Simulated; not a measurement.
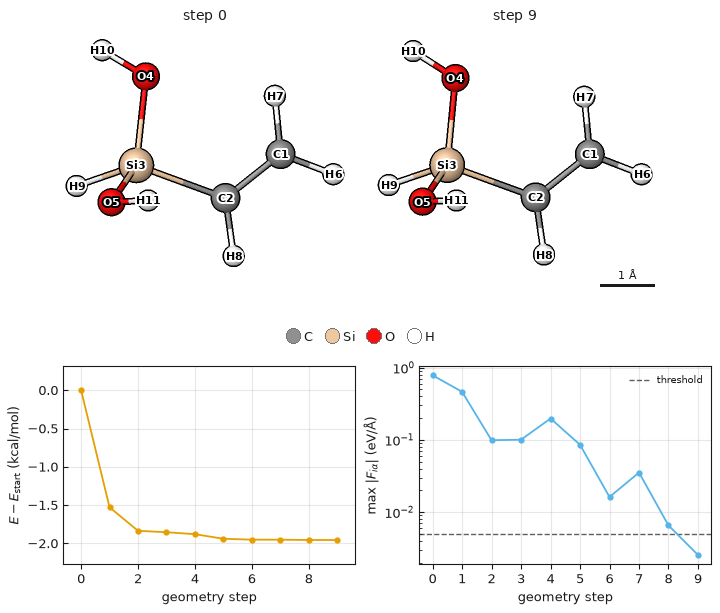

First and last geometry of a relaxation of C$_{2}$H$_{6}$O$_{2}$Si, with the history of the run. A ball-and-stick model, seen at a tilt.

The start comes from PBE-D4/def2-SVP.

Theory: RKS PBE0-D4/def2-TZVP. (force threshold 0.005 eV/Å; at most 150 steps)

Read the history and describe the run.

Answer. It converged. The atom that moves furthest after the best rigid fit is H9 (0.044 Å). By element the largest moves are H 0.044 Å, O 0.040 Å, Si 0.018 Å, C 0.017 Å. Among the contacts that change: Si3–O4 1.682 → 1.645 Å, C1–C2 1.349 → 1.331 Å, Si3–H9 1.500 → 1.482 Å, C1–H6 1.104 → 1.087 Å. Among the angles between lasting bonds that change: Si3–O5–H11 113.7° → 116.8°, Si3–O4–H10 114.9° → 117.3°. After 9 geometry steps the energy has fallen by 1.96 kcal/mol. Largest force component: 0.79 eV/Å at the start, 0.0026 eV/Å at the end. The run took about 100 core-seconds on a shared host.

```
step  E − E(0), kcal/mol  largest force component, eV/Å
   0                0.00                         0.7862
   1               -1.53                         0.4647
   2               -1.84                         0.0992
   3               -1.85                         0.1008
   4               -1.88                         0.1982
   5               -1.94                         0.0858
   6               -1.95                         0.0162
   7               -1.95                         0.0354
   8               -1.96                         0.0066
   9               -1.96                         0.0026
```

Hardware used: 4 threads of Arm Neoverse V2. The machine was shared, and the program was a development build.
